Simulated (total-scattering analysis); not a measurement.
# Zinc-blende GaP: G(r) peak by peak

Zinc-blende GaP at 300 K, in a periodic box of 64 atoms; ab initio molecular dynamics, DFT, LDA, Gaussian and plane waves, DZVP-MOLOPT-SR basis, GTH potentials, 400 Ry, CSVR thermostat, no spin, fixed volume, run in CP2K. The density is 4.09 g/cm³. All curves are averages over 0.8 ps.

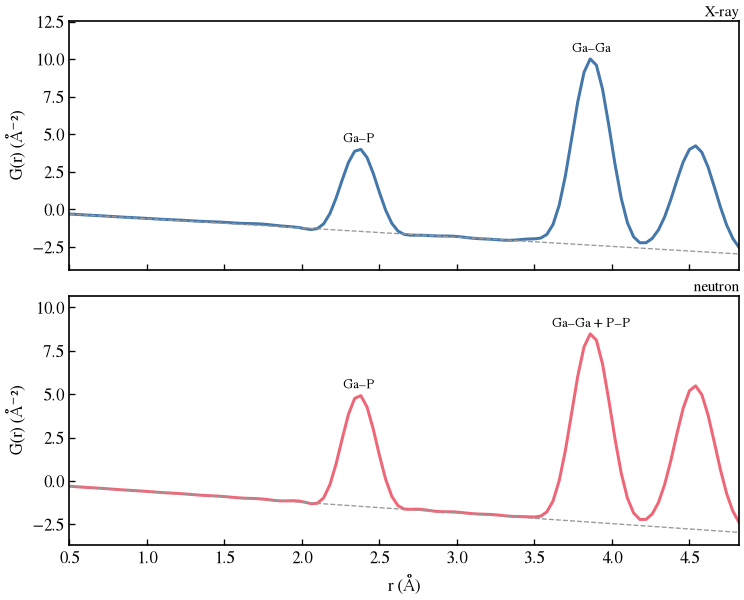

In the X-ray curve the peak at 2.37 Å comes mainly from Ga–P pairs and that at 3.87 Å from Ga–Ga pairs. In the neutron curve the peak at 2.37 Å comes mainly from Ga–P pairs and that at 3.87 Å from Ga–Ga and P–P pairs together. X-rays bring out Ga–Ga (45 % of their weight at Q = 0, 34 % for neutrons), neutrons P–P (17 % against 11 %). The dashed line is −4πρ₀r, with 0.0489 atoms per Å³; G(r) runs along it at small r, where there are no pairs. The curves include the broadening of a measurement up to Q = 25 Å⁻¹ with a Lorch window.

Values given without a source come from calculations.

The run (CP2K, dynamics, LDA, GaP, 64 atoms, basis DZVP) took 1.8 h on 4 MPI ranks of Arm Neoverse V1, shared host.
